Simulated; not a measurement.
# Band structure of Sb₂Se₃ quintuple layer monolayer

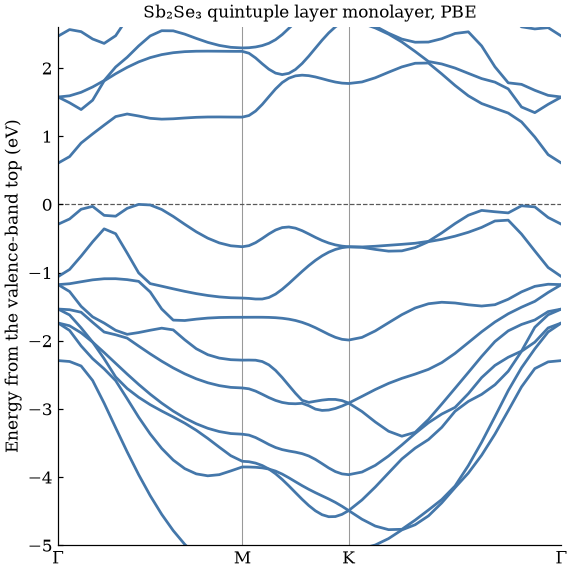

Sb₂Se₃ quintuple layer monolayer; a = 4.007 Å in the plane. The plot shows bands computed with PBE (a plane-wave cutoff of 420 eV and 12 × 12 × 1 k-points). Zero is the top of the valence band.

Along this path the valence-band top lies between Γ and M (about 44 % of the way from Γ) and the conduction-band bottom at Γ. That makes an indirect gap of 0.61 eV. Vertical transitions start at 0.90 eV, at Γ. Spin–orbit coupling is left out.

```
point  highest filled (eV)  lowest empty (eV)  difference (eV)
    Γ                −0.29               0.61             0.90
    M                −0.62               1.28             1.90
    K                −0.62               1.77             2.40
```

Cost of the run (SCF, bands and DOS, PBE-D3(BJ), Sb2Se3, 5 atoms, k-mesh 12×12×1, cutoff 420 eV): 34 s of wall time on 2 threads of Arm Neoverse V2, shared host.
